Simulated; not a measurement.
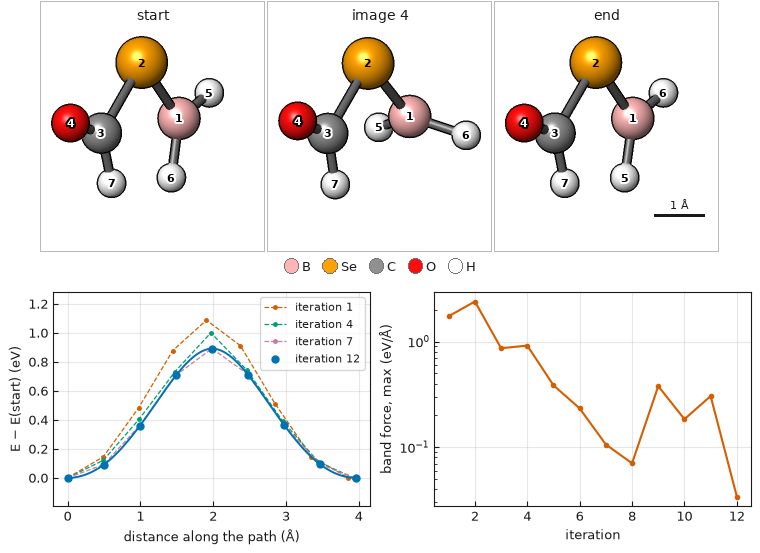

A search for the minimum-energy path of CH3BOSe by the nudged elastic band. Images are numbered from 0 (start) to 8 (end). The plot follows the band through its iterations. Style: ball-and-stick. Shown from a free direction.

Computed with RKS PBE0/def2-SVP. Set-up: 7 movable images; climbing image; force threshold 0.05 eV/Å; iteration limit 60; starting path by straight interpolation.

> How did the profile develop, and is the result final?

The run is converged, with reservations. The band converged in 12 iterations. The largest component of the band force went from 1.7 to 0.034 eV/Å. The climbing image converged on the top of the path. Its curvatures weren't checked. The straight starting path can push atoms close together and costs iterations. The first iteration put the highest image at 1.09 eV. The two ends have the same energy, and the highest point, image 4, lies 0.89 eV above the start.

Cost: 3.7 min on 1 thread of Intel(R) Xeon(R) 6975P-C (Granite Rapids), with other jobs on the host, peak memory 0.27 GiB.
